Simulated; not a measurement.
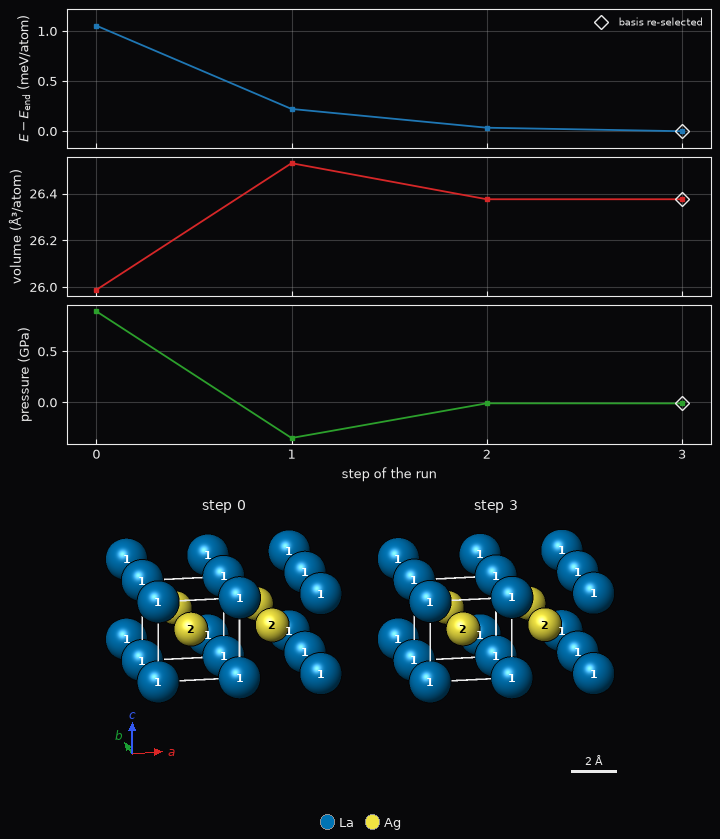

First and last geometry of a relaxation of solid LaAg (a generated structure, set up in Pm-3m), with the history of the run. Style: spheres-only. Shown: the cell of the calculation, repeated 2 × 2 × 1 with one cell outlined, slightly off an axis.

Computed with DFT PBEsol, scalar-relativistic, plane waves, PAW.

Input file:
```yaml
crystal:
  lattice:
    - [3.731942401, 0.0, 0.0]
    - [0.0, 3.731942401, 0.0]
    - [0.0, 0.0, 3.731942401]
  atoms:
    - { symbol: La, position: [0.0, 0.0, 0.0] }
    - { symbol: Ag, position: [0.5, 0.5, 0.5] }
basis:
  ecutwfc: 420
kpoints:
  mp_grid: { grid: [8, 8, 8] }
hamiltonian:
  xc: pbesol
scf:
  occupations: { method: gaussian, width: 0.05 }
output:
  forces: true
  stress: true
  eigenvalues: true
relax:
  adjacent_minimum: "off"
  f_tol: 0.01
  max_steps: 50
  cell: { stress_tol: 0.1 }
```

Command:
```bash
dft run input.yaml --threads 8 --pin off --max-ram 14336MiB --backend cpu --events-out ev --progress --plain --runs-dir out
```

### Did the run converge, and what did it change?

It converged. The energy falls by 1.1 meV per atom in 2 accepted moves (3 points after the start). All forces vanish by symmetry, so only the cell relaxes. The pressure goes from 0.89 to −0.01 GPa. At 1 point the geometry stayed and the basis and grid were re-selected for the new cell (energy shift of less than 0.05 meV per atom at most each time). The atoms keep their places relative to the cell (all moves are under 0.005 Å). The volume changes by +1.5 %, with a = b = c 3.732 → 3.750 Å (+0.5 %). Near-neighbour distances that change, for instance: La1–Ag2 3.232 → 3.248 Å. The space group stays Pm-3m (No. 221). Cost: 1.9 s on 8 threads of Arm Neoverse V1 (shared host), peak memory 0.43 GiB.

```csv
step,"E − E(0), meV/atom","pressure, GPa","volume, Å³/atom",note
0,0.00,0.89,25.988,
1,-0.83,-0.35,26.530,
2,-1.02,-0.01,26.376,
3,-1.06,-0.01,26.376,"same geometry, new basis"
```
